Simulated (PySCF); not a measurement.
# HF/ANO-RCC-MB (sfX2C) run of TaSF3 (SMILES [F][Ta]([F])([F])=[S])

What is the vertical ionisation energy of TaSF3 at HF/ANO-RCC-MB (sfX2C)? 

Program for the calculation: PySCF 2.14.0.

## Step 1: The system as given

TaSF3 has 5 atoms, charge 0, and is taken as a singlet. As SMILES, `[F][Ta]([F])([F])=[S]`. The shape comes from GFN2-xTB, which is rough for such elements, and wasn't checked as a minimum.

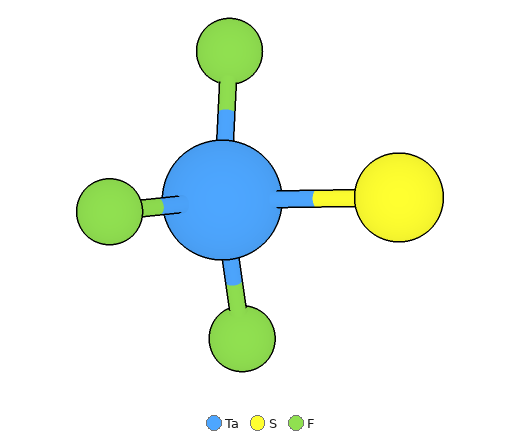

Viewed from a chosen angle; tantalum blue, sulfur yellow, fluorine green.

## Step 2: The energy at HF/ANO-RCC-MB (sfX2C)

run.py reads:

```python
# TaSF3
from pyscf import gto

mol = gto.M(
    atom='''
Ta   0.000190   0.000920  -0.232280
S    0.011700  -0.018780   2.005450
F    1.809760   0.011980  -0.596790
F   -0.912900   1.569790  -0.577650
F   -0.908740  -1.563900  -0.598740
''',
    max_memory=1860,
    verbose=3,
    spin=0,
    basis='ano-rcc-mb',
)

mf = mol.RHF()
mf = mf.sfx2c1e()
mf.conv_tol = 1e-10
mf.kernel()
if not mf.converged:
    mf = mf.newton().run(mf.mo_coeff, mf.mo_occ)

energy = mf.e_tot
print(f'total energy: {energy:.8f} hartree')
```

Run with:

```bash
OMP_NUM_THREADS=1 python run.py
```

Log:

```text
converged SCF energy = -16298.9894786975
total energy: -16298.98947870 hartree
```

It took 28 s on 1 thread of Arm Neoverse V2, shared host; peak memory 0.22 GiB.

## Step 3: The doublet cation

job.py reads:

```python
from pyscf import gto

mol = gto.M(
    atom='''
Ta   0.000190   0.000920  -0.232280
S    0.011700  -0.018780   2.005450
F    1.809760   0.011980  -0.596790
F   -0.912900   1.569790  -0.577650
F   -0.908740  -1.563900  -0.598740
''',
    basis='ano-rcc-mb',
    verbose=3,
    charge=1,
    max_memory=1860,
    spin=1,
)

calc0 = mol.UHF()
calc0 = calc0.sfx2c1e()
calc0.conv_tol = 1e-10
calc0.kernel()
if not calc0.converged:
    calc0 = calc0.newton().run(calc0.mo_coeff, calc0.mo_occ)

etot = calc0.e_tot
print('E(%s) = %.9f' % ('HF', etot))
```

Run with:

```bash
OMP_NUM_THREADS=1 python job.py
```

Log:

```text
converged SCF energy = -16298.6175264463  <S^2> = 0.77202497  2S+1 = 2.021905
E(HF) = -16298.617526446
```

Wall time 29 s (1 thread of Arm Neoverse V2, shared host); peak memory 0.22 GiB.

## Step 4: Summary of results

At HF/ANO-RCC-MB (sfX2C):

| quantity | value |
| --- | --- |
| singlet TaSF3: total energy | -16298.98948 Eh |
| singlet TaSF3: dipole moment | 3.55 D |
| singlet TaSF3: HOMO energy | -10.97 eV |
| singlet TaSF3: LUMO energy | 0.08 eV |
| singlet TaSF3: HOMO–LUMO gap | 11.05 eV |
| doublet cation: total energy | -16298.61753 Eh |
| doublet cation: HOMO energy (highest over α and β) | -18.31 eV |
| doublet cation: LUMO energy (lowest over α and β) | -9.75 eV |
| doublet cation: ⟨S²⟩ | 0.772 |
| vertical ionisation energy (to the doublet cation) | 10.121 eV |

**Reading.** Removing an electron at fixed nuclei costs 10.12 eV (233 kcal/mol). The negative HOMO energy of the first species, 10.97 eV, lies 0.84 eV above that difference. In a minimal basis such a difference can be off by several eV, whatever the method. Mulliken charges (singlet TaSF3) run from -0.49 on F4 to +1.73 on Ta1; they depend strongly on the basis.
